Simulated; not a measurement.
**Single-point calculation of SnSe**

System: SnSe (Pm-3m, 2 atoms in the cell).
Method: DFT, LDA, plane waves, PAW, no spin polarisation.

Figures and captions count atoms from 1; the log counts them from 0 in places.

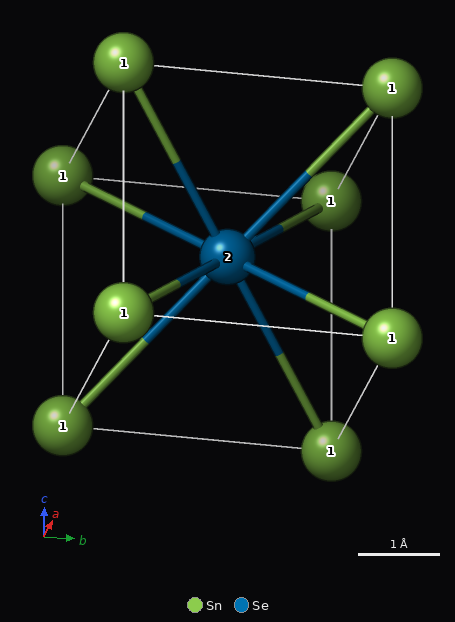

Fig. 1: The input geometry (ball-and-stick view of the cell of the calculation, seen at an oblique angle; atoms are numbered from 1 in the order of the input). An atom can appear more than once, as a periodic image. Near neighbours in the periodic cell (some may lie outside the picture): Sn has 8 Se at 2.96 Å; Se has 8 Sn at 2.96 Å.

Input:
```yaml
crystal:
  lattice:
    - [3.4162521252, 0.0, 0.0]
    - [0.0, 3.4162521252, 0.0]
    - [0.0, 0.0, 3.4162521252]
  atoms:
    - { symbol: Sn, position: [0.0, 0.0, 0.0] }
    - { symbol: Se, position: [0.5, 0.5, 0.5] }
kpoints:
  mp_grid: { grid: [14, 14, 14] }
scf:
  occupations: { method: fermi_dirac, width: 0.1 }
  lower_state_search: "off"
  convergence: { dr2_threshold: 1.0e-08 }
hamiltonian:
  xc: lda
  pseudopotentials: { kind: paw }
output:
  forces: true
  stress: true
  eigenvalues: true
  populations: true
  write_density: true
  write_potential: true
  elf: true
  volumetric_format: npy
```

Machine: 1 thread of Arm Neoverse V1, 112 GiB of memory available, shared host.

Command:
```bash
dft run input.yaml --threads 1 --pin off --max-ram 2048MiB --backend cpu --events-out ev --progress --plain --runs-dir out
```

Output:
```
Warning: output.stress: scf.convergence.dr2_threshold = 1e-8 eV is looser than the 2e-10 eV advised for a printed stress (1e-10 eV for each atom of the cell: 2). What an SCF threshold leaves in a stress goes as its square root, and in the free energy as the threshold itself, and one threshold admits the most on a small cell: of the crystals measured, under no hybrid functional and no lock of the moments, on runs that ended without the residual-converged pass, on stresses that held no estimate of that error, the worst erred by over 100 MPa in a component at 1e-7 eV an atom and by under 5 at 1e-10. Set scf.convergence.dr2_threshold to 2e-10 eV or tighter. The threshold is an SCF's pass mark: one that does not reach it within its budget of iterations ends unconverged, or closes short of it on a stop that the run arms, and scf.convergence.dr2_threshold's page says what that costs each kind of run
Engine: dft, aarch64-unknown-linux-gnu
Pseudopotentials: kind: paw
Pseudopotential: Sn, paw, valence charge 14, recommended cutoff 420 eV (normal), Sn.paw
Pseudopotential: Se, paw, valence charge 16, recommended cutoff 420 eV (normal), Se.paw
Functional definition: SPW92
  exchange = slater_x
  correlation = pw_c
Crystal: 2 atoms, lattice volume = 39.870 Å³
Basis set: ecut = 420 eV, 751 PW (Γ)
Bands: 19, of which v1, the nominal top of the filled ones, is band 15 counted from 1 (14 counted from 0)
Symmetry: 48 space group operations
Space group: Pm-3m (ITA 221), of the structure as read, at distance tolerance 3.4e-5 Å
k-points: 120 of 2744
Non-local potential: Sn, projectors of the file, l = 0: 2, l = 1: 2, l = 2: 2, l = 3: 2
Non-local potential: Se, projectors of the file, l = 0: 2, l = 1: 2, l = 2: 3, l = 3: 1
PAW form: soft (Blöchl's): semilocal exchange-correlation on the pseudo side does not see the compensation charge
PAW frozen core: Sn, regenerated for the run's functional, and the local potential with it (the file was generated under x = pbe(κ = 0.804, μ = 0.2195149727645171), c = pbe(β = 0.06672455060314922))
PAW frozen core: Se, regenerated for the run's functional, and the local potential with it (the file was generated under x = pbe(κ = 0.804, μ = 0.2195149727645171), c = pbe(β = 0.06672455060314922))
PAW one-centre angular grid: Sn, 590 points (default); XC on 64 Gauss nodes
PAW one-centre angular grid: Se, 590 points (default); XC on 64 Gauss nodes
Initial density: superposition of atomic densities (neutral atoms: chi_scale 0, normalization atom), corrected by the library's trained network
Initial wavefunctions: pseudopotential atomic-orbital guess
Functional: x = slater, c = lda
SCF iter   1: F=—  HF=-11263.071526 eV  |F-HF|=—  |Δ(HF+E_count)|=         —  Δρ=6.41e-3  dr2=9.34e-3  ethr=1.77e-3  ⟨swp⟩=5.3  Hψ=10793  notcnv=0
preconditioner: auto → Kerker (q_TF=auto, 2.602 Å⁻¹)  [metal: Δε(μ)=0.043 eV  Ē_g=18.317 eV  σ=0.100 eV  W_gap=0.11  n_scr=18 (ndim 8)  ℏωp=26.3 eV  f_vac=0.000  D(μ)=0.81/eV (n_scr^D=6)]
SCF iter   2: F=—  HF=-11263.066912 eV  |F-HF|=—  |Δ(HF+E_count)|=   4.61e-3  Δρ=3.49e-3  dr2=3.30e-3  ethr=3.11e-5  ⟨swp⟩=2.4  Hψ=4303  notcnv=0
SCF iter   3: F=—  HF=-11263.065750 eV  |F-HF|=—  |Δ(HF+E_count)|=   1.16e-3  Δρ=7.73e-4  dr2=3.38e-4  ethr=1.10e-5  ⟨swp⟩=2.0  Hψ=2880  notcnv=0
SCF iter   4: F=—  HF=-11263.065650 eV  |F-HF|=—  |Δ(HF+E_count)|=   1.01e-4  Δρ=1.78e-4  dr2=1.12e-5  ethr=1.13e-6  ⟨swp⟩=3.0  Hψ=4151  notcnv=0
SCF iter   5: F=—  HF=-11263.065636 eV  |F-HF|=—  |Δ(HF+E_count)|=   1.40e-5  Δρ=8.07e-5  dr2=2.31e-6  ethr=3.73e-8  ⟨swp⟩=2.0  Hψ=4095  notcnv=0
SCF iter   6: F=—  HF=-11263.065634 eV  |F-HF|=—  |Δ(HF+E_count)|=   1.68e-6  Δρ=3.01e-5  dr2=3.28e-7  ethr=7.69e-9  ⟨swp⟩=2.9  Hψ=4086  notcnv=0
SCF iter   7: F=-11263.065634 eV  HF=-11263.065634 eV  |F-HF|=1.91e-9  |Δ(HF+E_count)|=   1.58e-7  Δρ=4.20e-6  dr2=3.38e-9  ethr=3.33e-11  ⟨swp⟩=6.1  Hψ=14016  notcnv=0
SCF 1 converged in 7 iterations: F = -11263.065634 eV  dr2 = 3.38e-9
  greatest PAW one-centre occupation: 1.000 electrons in one spin orbital (limit 2), on the Se atom at site 1 (counted from 0), in its partial waves of l = 2
SCF converged after 7 iterations
Free energy (F): -11263.065634 eV
Harris-Foulkes:  -11263.065634 eV  (|F-HF|=1.91e-9)
Internal energy: -11263.039409 eV  (E = F + TS)
E sigma→0 (E₀):  -11263.052521 eV
Entropy (-TS):   -0.026225 eV (-13.112 meV/atom)
Fermi energy:    13.638936 eV
--- Per-component energies (eV) ---
  E_band       = -348.791314
  E_kinetic    = 311.539769
  E_local      = -2684.810536  (includes V_loc(G=0)·N_el)
  E_nonlocal   = -617.064818
  E_hartree    = 1490.494882
  E_xc         = -486.442180
  E_vxc        = -201.786606  (∫ρ·V_xc dr)
  E_paw        = -5819.426807  (= ΣΔE_a)
  E_vpaw       = -137.657880  (= ΣTr[D̂ρ^β])
  E_aug_tail   = -0.000603  (compensation charges beyond the density's cutoff)
  E_ewald      = -3459.971377
  E_core_change = 2.642261  (= ΣΔE_core)
  E_smearing   = -0.026225  (= −TS)
  E_closure    = -0.000000  (closes the sum)
  Σ components = -11263.065634   (vs F -11263.065634, Δ=0.00e0)
--- Forces (eV/Å), atoms counted from 1 ---
  atom   1  Sn    -0.00000000     0.00000000     0.00000000
  atom   2  Se    -0.00000000     0.00000000     0.00000000
  max |Σ_I F_I| component: 2.58e-30 eV/Å
--- Stress (GPa, compression-positive) ---
       11.125896      -0.000000       0.000000
       -0.000000      11.125896       0.000000
        0.000000       0.000000      11.125896
  P = ⅓ Tr σ = 11.1259 GPa (111.259 kbar)
--- Band table (eV; the first three rows and the last of 120) ---
  k-point 0: bands = ["-34.4286", "-34.4286", "-34.4273", "-34.4273", "-34.4273", "-8.0497", "-8.0497", "-7.9000", "-7.9000", "-7.9000", "-2.0005", "8.2484", "10.9532", "10.9532", "10.9532", "17.4434", "17.4434", "21.1410", "21.1410"]
  k-point 1: bands = ["-34.4286", "-34.4285", "-34.4273", "-34.4273", "-34.4273", "-8.0493", "-8.0434", "-7.9024", "-7.9024", "-7.8998", "-1.9481", "7.9454", "11.0121", "11.0121", "11.0582", "17.4953", "17.7451", "20.8815", "20.9052"]
  k-point 2: bands = ["-34.4286", "-34.4281", "-34.4274", "-34.4274", "-34.4273", "-8.0482", "-8.0258", "-7.9091", "-7.9091", "-7.8992", "-1.7936", "7.2010", "11.1854", "11.1854", "11.3112", "17.6503", "18.3173", "20.2710", "20.2710"]
  k-point 119: bands = ["-34.4285", "-34.4285", "-34.4285", "-34.4246", "-34.4246", "-8.0045", "-8.0045", "-8.0045", "-7.8393", "-7.8393", "1.3496", "9.3990", "9.5042", "9.5042", "9.5042", "11.5945", "11.5945", "11.5945", "29.9772"]
--- Löwdin populations: 2 sites ---
  site symbol       q [e]
     0     Sn     13.7286
     1     Se     16.1696
  spilling = 0.003392 (of n_electrons = 30.000000)
```

File populations.tsv:
```
# site	symbol	l	j	q
# orbitals = lowdin
# n_electrons = 30.000000
# spilling = 0.003392
0	Sn	0_5S	-	1.780544
0	Sn	1_5P	-	1.952234
0	Sn	2_4D	-	9.995858
1	Se	0_4S	-	1.838569
1	Se	1_4P	-	4.331322
1	Se	2_3D	-	9.999708
```

File rho_z.tsv:
```
# z_ang	rho[e/angstrom^3]
# format = dft-planar-average/11
# lattice	3.416252125	0.000000000	0.000000000
# lattice	0.000000000	3.416252125	0.000000000
# lattice	0.000000000	0.000000000	3.416252125
# sites	2
# site	50	0.000000000	0.000000000	0.000000000
# site	34	1.708126063	1.708126063	1.708126063
0.000000	1.138802e0
0.142344	1.056801e0
0.284688	8.554365e-1
0.427032	6.306117e-1
0.569375	4.568469e-1
0.711719	3.584424e-1
0.854063	3.235178e-1
0.996407	3.408529e-1
1.138751	4.284978e-1
1.281095	6.396705e-1
1.423438	1.025833e0
1.565782	1.488258e0
1.708126	1.710206e0
1.850470	1.488258e0
1.992814	1.025833e0
2.135158	6.396705e-1
2.277501	4.284978e-1
2.419845	3.408529e-1
2.562189	3.235178e-1
2.704533	3.584424e-1
2.846877	4.568469e-1
2.989221	6.306117e-1
3.131564	8.554365e-1
3.273908	1.056801e0
```

File v_z.tsv:
```
# z_ang	v_es[eV]	v_tot[eV]
# format = dft-planar-average/11
# xc	lda
# density_cutoff_ev	1680
# datasets	Sn=:simpson_from_first_knot:soft:shift=-1220914	Se=:simpson_from_first_knot:soft:shift=-2261459
# lattice	3.416252125	0.000000000	0.000000000
# lattice	0.000000000	3.416252125	0.000000000
# lattice	0.000000000	0.000000000	3.416252125
# sites	2
# site	50	0.000000000	0.000000000	0.000000000
# site	34	1.708126063	1.708126063	1.708126063
0.000000	1.183525e1	-1.365209e0
0.142344	1.151137e1	-1.532339e0
0.284688	1.070566e1	-1.916988e0
0.427032	9.829001e0	-2.234331e0
0.569375	9.307906e0	-2.214482e0
0.711719	9.267899e0	-1.860954e0
0.854063	9.367944e0	-1.573590e0
0.996407	9.398932e0	-1.533765e0
1.138751	9.388284e0	-1.657045e0
1.281095	9.409859e0	-1.832531e0
1.423438	9.495330e0	-1.973941e0
1.565782	9.571024e0	-2.077060e0
1.708126	9.603159e0	-2.112160e0
1.850470	9.571024e0	-2.077060e0
1.992814	9.495330e0	-1.973941e0
2.135158	9.409859e0	-1.832531e0
2.277501	9.388284e0	-1.657045e0
2.419845	9.398932e0	-1.533765e0
2.562189	9.367944e0	-1.573590e0
2.704533	9.267899e0	-1.860954e0
2.846877	9.307906e0	-2.214482e0
2.989221	9.829001e0	-2.234331e0
3.131564	1.070566e1	-1.916988e0
3.273908	1.151137e1	-1.532339e0
```

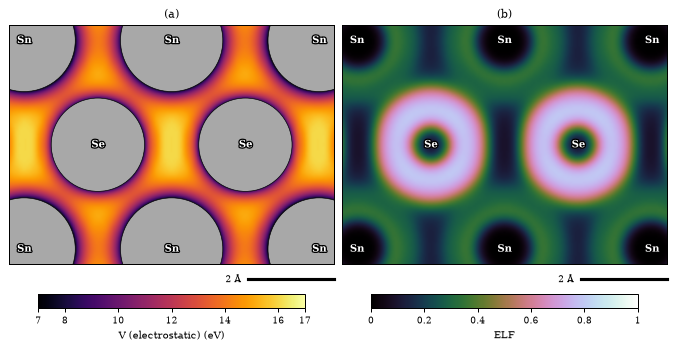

Fig. 2: (a) electrostatic potential (local pseudopotential plus Hartree) felt by an electron; (b) electron localisation function on the (101̄) plane of the conventional cell. Grey discs, where drawn, cover atomic cores. Atoms in the plane: Sn and Se. Sn–Se (2.96 Å): the ELF peaks at about 0.80 in the valence shell of Se, 0.8 Å from its nucleus, and drops to about 0.30 between the two atoms (no shared pair; the contact is polar). Outside the cores the potential energy rises away from the atoms and is highest about 1.6 Å from the nearest atoms; outside the discs it spans about 8 eV, and its zero is arbitrary. In a PAW calculation such maps are meaningful between the atoms, not at the nuclei.

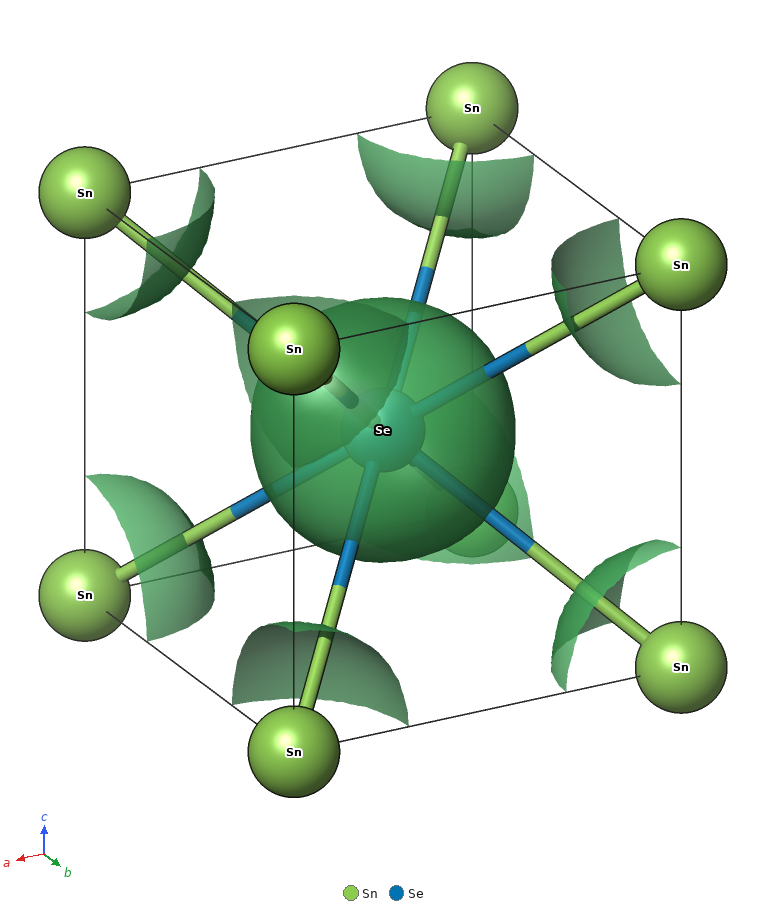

Fig. 3: Isosurface of the valence pseudo-density at 0.5 e/Å³ (green), seen at an oblique angle. Sticks mark near contacts. The outline is the cell set on symmetry axes. At this value the density breaks into separate islands; it holds about 80 % of the electrons treated as valence (semicore included). It is pinched off along the Sn–Se (2.96 Å) contacts. On the grid the lowest density along these lines, outside the cores, is 0.24 e/Å³ (Sn–Se, 2.96 Å).

Results in brief:

- outcome: converged
- space group (tolerance 0.01 Å): Pm-3m (221)
- electrons treated: 30
- free energy: −11263.0656 eV
- Fermi energy: 13.639 eV
- pressure: 11.13 GPa
- largest force (length of the vector): under 0.001 eV/Å
- wall time: 7.5 s
- peak memory: 0.36 GiB

Remarks:

Settings chosen away from the usual ones: hamiltonian.xc = "lda", scf.lower_state_search = "off", scf.convergence.dr2_threshold = 1e-08. The program warns: the SCF threshold is looser than advised for the printed stress. The cell is under a pressure of 11.1 GPa at this level, so it is not at its equilibrium volume.
